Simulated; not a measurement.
# Calculations on SiH4SO and related structures

### Relaxation

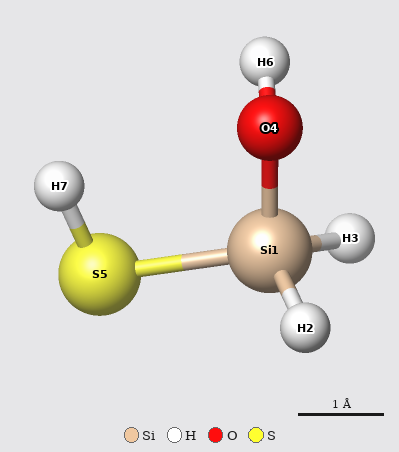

Starting structure of SiH$_{4}$SO. Style: ball-and-stick. Shown at a tilt.

It is one of the separated products of a reaction.

Computed with RKS PBE0-D4/def2-TZVP.

The input:
```yaml
crystal:
  periodic: [false, false, false]
  atoms:
    - {symbol: Si, position_ang: [-0.219220, 0.729390, -0.228730]}
    - {symbol: H, position_ang: [-0.462123, 0.209211, -1.589586]}
    - {symbol: H, position_ang: [-1.321871, 0.515217, 0.741239]}
    - {symbol: O, position_ang: [-0.158285, 2.367919, -0.514664]}
    - {symbol: S, position_ang: [1.699942, 0.210717, 0.604292]}
    - {symbol: H, position_ang: [-0.196958, 2.935546, 0.256321]}
    - {symbol: H, position_ang: [2.237126, 1.418325, 0.368481]}
basis:
  gaussian: {orbitals: def2-TZVP}
hamiltonian: {xc: pbe0, dispersion: d4}
relax: {f_tol: 0.005, max_steps: 200}
```

Run as
```bash
dft run in.yaml --threads 4 --pin off --events-out ev --progress --plain --max-ram 9574MiB
```

Predict the outcome.

The largest move after the best rigid fit is that of H7, 0.71 Å. Largest moves by element: H 0.71 Å, S 0.41 Å, O 0.28 Å, Si 0.17 Å. Near-neighbour distances that change, for instance: Si1–O4 1.664 → 1.642 Å, Si1–S5 2.155 → 2.133 Å. Bond angles that change, for instance: H3–Si1–S5 112.0° → 102.9°, O4–Si1–S5 105.7° → 113.5°, H3–Si1–O4 106.4° → 112.6°. Among other motions, groups turn about Si1–S5 by about 55°. The energy falls by 21.7 kJ/mol in 10 accepted moves (11 points after the start). Largest force component: 1.5 eV/Å at the start, 0.00077 eV/Å at the end. The line search rejected the trial step at point 10 of the run, counted from 0. Cost: 14 s on 4 threads of Arm Neoverse V2, with other jobs on the host.

Final geometry:

```xyz
7

Si   -0.1995    0.8927   -0.1830
H    -0.1774    0.2712   -1.5236
H    -1.2738    0.3271    0.6709
O    -0.4029    2.4953   -0.4756
S     1.5711    0.4466    0.9196
H    -0.3469    3.0894    0.2751
H     2.4079    0.8640   -0.0461
```

After the run, drawn alike:

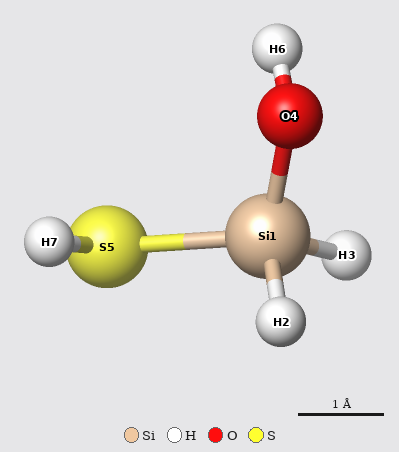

### Relaxation

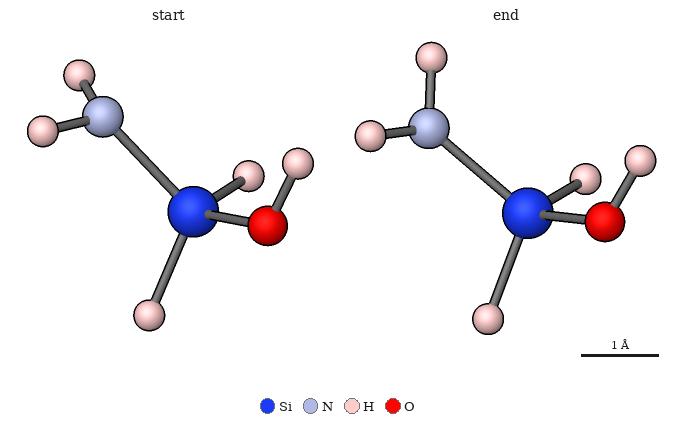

The structure of SiNH$_{5}$O before (left) and after (right) a relaxation, at one scale.

The picture is a ball-and-stick view, seen from a free direction.

These are results of RKS PBE0-D4/def2-TZVP, not measurements. Settings: force threshold 0.005 eV/Å; at most 200 steps.

**What changed between the two?**

The energy falls by 0.020 eV in 17 accepted moves (24 points after the start). The largest force component goes from 0.63 to 0.0013 eV/Å. The line search rejected the trial steps at points 5, 8, 11, 16, 19, 20, 23 of the run, counted from 0. The forces were under the threshold at step 21 (counted from 0), but the run went on from there. The atom that moves furthest after the best rigid fit is an H atom (0.39 Å). Largest moves by element: H 0.39 Å, N 0.25 Å, O 0.05 Å, Si 0.04 Å. Near-neighbour distances that change, for instance: N–Si 1.732 → 1.705 Å, O–Si 1.636 → 1.649 Å, H–O 0.967 → 0.958 Å, H–N 1.009 → 1.005 Å. Among the angles between lasting bonds that change: N–Si–O 110.8° → 116.3°, Si–N–H 117.5° → 122.4°, Si–N–H 119.3° → 123.7°. The run took 24 s on 4 threads of Arm Neoverse V2, on a shared host.

### Reaction

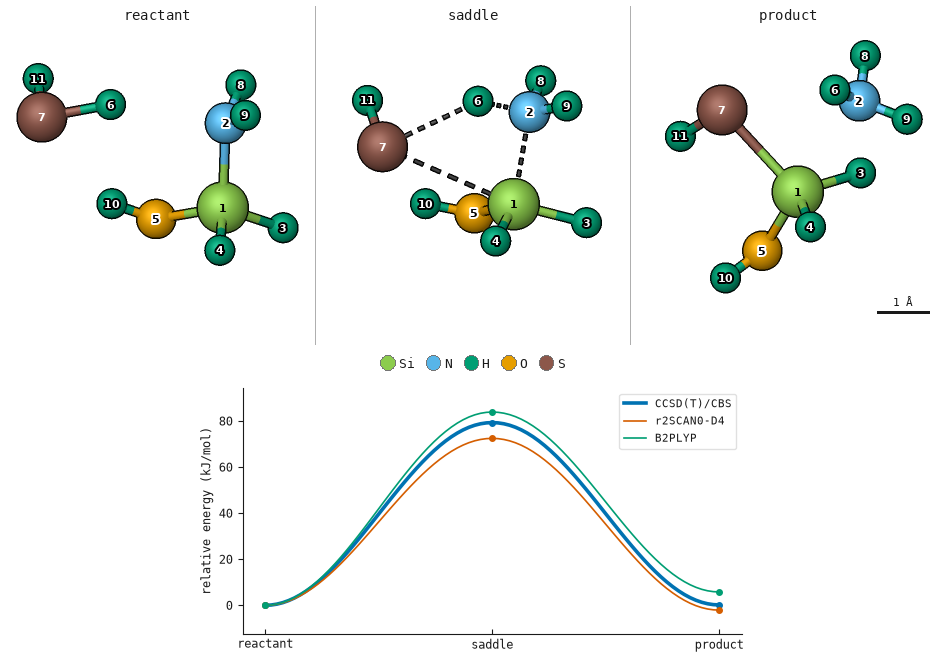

A reaction step of SiNH$_{7}$SO, with its energy diagram. Style: ball-and-stick. Shown at a tilt. Dashed sticks mark bonds that form or break.

Stationary points at PBE0-D4/def2-TZVP, single-point energies with CCSD(T)/CBS, r2SCAN0-D4, B2PLYP (def2-TZVPP where no basis is named). The energies are electronic, without zero-point or thermal terms, and both ends are the minima reached downhill from the saddle, with any fragments still in contact. CCSD(T)/CBS stands for a frozen-core estimate: MP2 correlation extrapolated from def2-TZVPP and def2-QZVPP, CCSD(T) minus MP2 from the smaller set.

Describe the step and its energetics.

Answer. Counted by bonded pieces, the reactant holds H₂S + SiH₅NO and the product holds NH₃ + SiH₄SO. From the reactant over the saddle to the product, bonds form: Si1–S7 (3.95 → 2.86 → 2.16 Å), N2–H6 (2.26 → 1.07 → 1.01 Å). Bonds break: Si1–N2 (1.73 → 1.88 → 2.58 Å), H6–S7 (1.36 → 2.05 → 3.09 Å). The saddle has one imaginary mode, 166i cm⁻¹. With CCSD(T)/CBS the barrier is 79.3 kJ/mol from the reactant and 79.2 kJ/mol from the product, and the product lies 0.2 kJ/mol above the reactant.

| level | barrier from the reactant (kJ/mol) | barrier from the product (kJ/mol) | the product less the reactant (kJ/mol) |
| --- | --- | --- | --- |
| CCSD(T)/CBS | 79.3 | 79.2 | 0.2 |
| r2SCAN0-D4 | 72.5 | 74.6 | −2.1 |
| B2PLYP | 83.9 | 78.1 | 5.8 |

Against CCSD(T)/CBS, B2PLYP comes closest on the barrier from the reactant (+4.6 kJ/mol) and r2SCAN0-D4 misses most (−6.8 kJ/mol).

Limits of the set-up: the start holds two separate molecules, 2.3 Å apart at their closest, whose relative position is a soft coordinate.
